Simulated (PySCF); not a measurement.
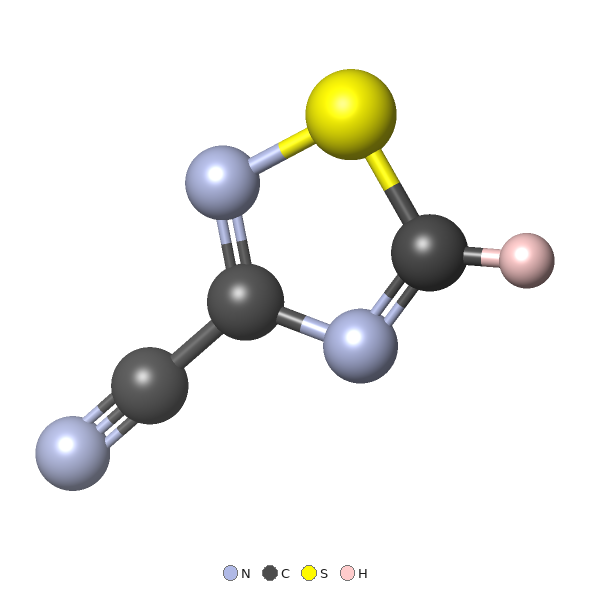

Source: calculation with PySCF.

A ball-and-stick model of a molecule. Double and triple bonds are drawn as two and three sticks.

**Give the formula.**

C3HN3S, 8 atoms: 3 carbon, 1 hydrogen, 3 nitrogen and 1 sulfur.

**How many atoms are distinct by symmetry?**

8: 1 N, 1 C, 1 C, 1 N, 1 C, 1 S, 1 N, 1 H.

**Which point group does it belong to?**

Cs.

**Describe its rings.**

Independent rings (smallest set): 1 of 5 members, 1 of them aromatic.

**Name functional groups in it.**

Among them: nitrile.

Time and hardware: the PBE0-D3(BJ)/def2-SVP geometry optimisation behind this (8 atoms in its input) took 25 s of wall time on one thread (processor not recorded).
